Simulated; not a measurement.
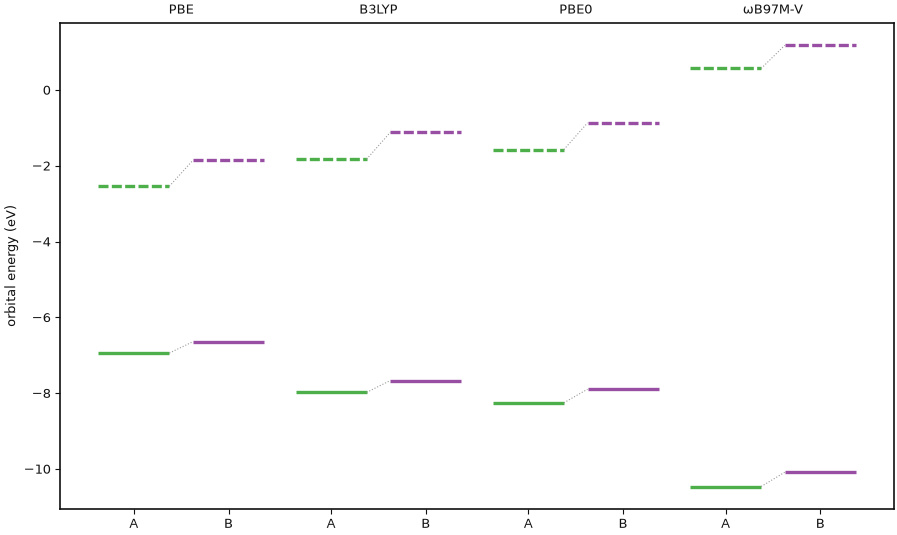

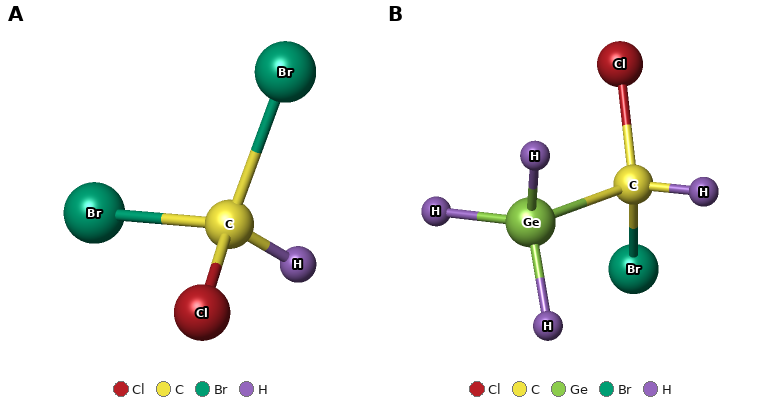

One change: A, CHBr₂Cl (SMILES ClC(Br)Br), becomes B, CH₄BrClGe (SMILES Cl[C@@H]([GeH3])Br). Br on C is replaced by GeH₃. HOMO (solid) and LUMO (dashed) computed in def2-TZVPP at PBE0-D4/def2-TZVP geometries, both minima by their frequencies, gas phase. Empty levels above zero depend strongly on the basis.

What does the change do to HOMO and LUMO?

PBE: the HOMO rises by 0.30 eV, the LUMO rises by 0.69 eV, and the separation goes from 4.40 to 4.79 eV. B3LYP: the HOMO rises by 0.31 eV, the LUMO rises by 0.71 eV, and the separation goes from 6.15 to 6.55 eV. PBE0: the HOMO rises by 0.36 eV, the LUMO rises by 0.71 eV, and the separation goes from 6.68 to 7.03 eV. ωB97M-V: the HOMO rises by 0.38 eV, the LUMO rises by 0.61 eV, and the separation goes from 11.03 to 11.26 eV.

Do the functionals agree on the effect?

They agree on the direction for both levels; the HOMO shift lies between 0.30 and 0.38 eV and the LUMO shift between 0.61 and 0.71 eV, while the separations themselves differ by up to 6.6 eV between functionals.
